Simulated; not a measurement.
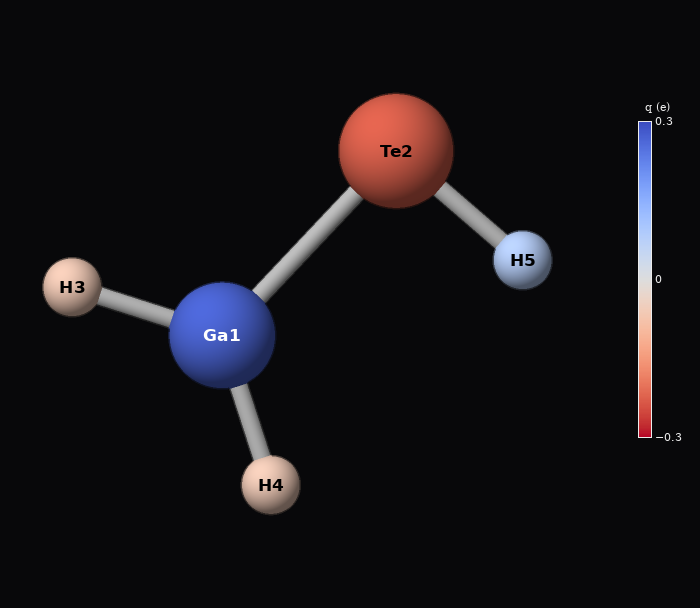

Atoms are coloured by their Mulliken charges. Computed geometry: PBE0-D4/def2-TZVP optimisation. No frequency run is at hand to confirm it as a minimum. Method: RKS PBE0-D4/def2-TZVP, core potentials on Te.

Give the Mulliken charges atom by atom.

```
atom  value (e)
 Ga1       0.26
 Te2      −0.22
  H3      −0.06
  H4      −0.06
  H5       0.08
```

Mulliken values depend strongly on the basis set and can even reverse the polarity of a bond.

Cost: the PBE0-D4/def2-TZVP relaxation behind this (5 atoms in its input) took 16 s (wall time) on 2 threads of Arm Neoverse V2. The host was shared, and the program was a development build.
